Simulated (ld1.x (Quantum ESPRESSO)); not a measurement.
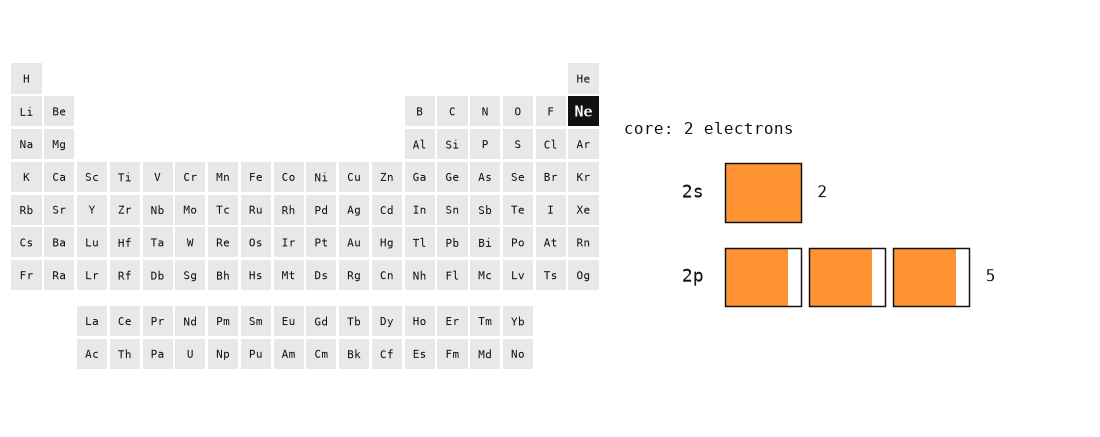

Figure 1. Left, the place of neon in the periodic table; right, the valence shells of the reference configuration: a box for each of the 2l + 1 orbitals, shaded by the share of the shell that is filled, with the electron count at the right. The shells are those of the unaltered input.

**Pseudopotential generation for Ne**

System: neon (Ne, Z = 10), core [He], reference valence 2s2 2p5 (an ion of charge +1), valence charge 8. (This line and the method describe the unaltered input from which the odd one was made.)
Method: PAW potential, LDA (PZ), scalar-relativistic, made with ld1.x (Quantum ESPRESSO) 7.5.

## Input file
```
 &input
   title='Ne', zed=10., rel=1, dft='PZ', iswitch=3, rmax=5.0,
   config='[He] 2s2 2p5 3d-2',
   nld=3, rlderiv=1.35, eminld=-6.0, emaxld=5.0, deld=0.02
 /
 &inputp
   pseudotype=3, lpaw=.true., tm=.true., lloc=-2, rcloc=0.90,
   nlcc=.true., rcore=0.60,
   which_augfun='GAUSS', rmatch_augfun=0.45,
   file_pseudopw='Ne.UPF', file_wfcaegen='ae.wfc', file_wfcncgen='nc.wfc', file_beta='beta', file_chi='chi', file_wfcusgen='us.wfc'
 /
6
2S  1  0   2.00   0.00  0.50  0.60  0.0
2S  1  0   0.00  -3.70  0.50  0.60  0.0
2P  2  1   5.00   0.00  1.00  1.25  0.0
2P  2  1   0.00   0.50  1.00  1.25  0.0
3D  3  2  -2.00   0.45  1.00  1.15  0.0
3D  3  2  -2.00   2.40  1.00  1.15  0.0
 &test
   configts(1)='2s2 2p5'
 /
```

Launched with:
```bash
ld1.x < Ne.in > Ne.out
```

## Log
```
     Program LD1 v.7.5
     --------------------------- All-electron run ----------------------------

     Ne
     scalar relativistic calculation

     atomic number is 10.00
     dft =PZ   lsd =0 sic =0 latt =0  beta=0.20 tr2=1.0E-14
     Exchange-correlation= PZ
                           (   1   1   0   0   0   0   0)
     mesh = 873 r(mesh) =   4.94024 a.u. xmin = -7.00 dx = 0.01250
     1 Ry =  13.60569312 eV, c = 137.03599908

     n l     nl                  e(Ry)          e(Ha)          e(eV)
     1 0     1S 1( 2.00)       -62.3542       -31.1771      -848.3715
     2 0     2S 1( 2.00)        -4.0634        -2.0317       -55.2848
     2 1     2P 1( 5.00)        -2.3833        -1.1917       -32.4266

     final scf error:  9.6E-15 reached in  25 iterations

     Etot =    -255.079201 Ry,    -127.539600 Ha,   -3470.529327 eV

     Ekin =     254.704658 Ry,     127.352329 Ha,    3465.433408 eV
     Encl =    -604.951498 Ry,    -302.475749 Ha,   -8230.784436 eV
     Eh   =     117.452208 Ry,      58.726104 Ha,    1598.018702 eV
     Exc  =     -22.284568 Ry,     -11.142284 Ha,    -303.197000 eV

     normalization and overlap integrals

     s(1S/1S) =  1.000000  <r> =   0.1587  <r2> =    0.0340  r(max) =   0.1025
     s(2S/2S) =  1.000000  <r> =   0.8687  <r2> =    0.9122  r(max) =   0.6770
     s(2P/2P) =  1.000001  <r> =   0.8832  <r2> =    1.0099  r(max) =   0.5974

     ------------------------ End of All-electron run ------------------------

     --------------------- Generating PAW atomic setup --------------------

      Generating local potential from pseudized AE potential:
      Matching radius rcloc =   0.9000
      Enforcing V''(0)=0 (lloc=-2)

      Local pseudo, rcloc= 0.903 Estimated cut-off energy=    37.83 Ry

      Computing core charge for nlcc:

       r > 0.60 : true rho core
       r < 0.60 : rho core = a sin(br)/r    a=   0.19  b=   4.69

      Integrated core pseudo-charge :   0.03
      Wfc-us  2S rcutus= 0.605  Estimated cut-off energy=   118.30 Ry
      l=   0 integral=    0.005637630 r(ikk)     0.960707686

 %%%%%%%%%%%%%%%%%%%%%%%%%%%%%%%%%%%%%%%%%%%%%%%%%%%%%%%%%%%%%%%%%%%%%%%%%%%%%%
     Error in routine compute_chi (1):
     chi too large beyond r_c
 %%%%%%%%%%%%%%%%%%%%%%%%%%%%%%%%%%%%%%%%%%%%%%%%%%%%%%%%%%%%%%%%%%%%%%%%%%%%%%

     stopping ...
```

## What the run reported

- outcome: ended with an error
- hardware: 1 CPU thread, shared host

## What went wrong

The input is odd on purpose: mesh end rmax=5.0. The generator stopped with the message “compute_chi: chi too large beyond r_c”. In words: the function χ = (ε − T − V_loc)φ does not vanish beyond the cutoff radius.

Time and hardware: the calculation behind this lasted 0.06 s of wall time on one thread (processor not recorded).
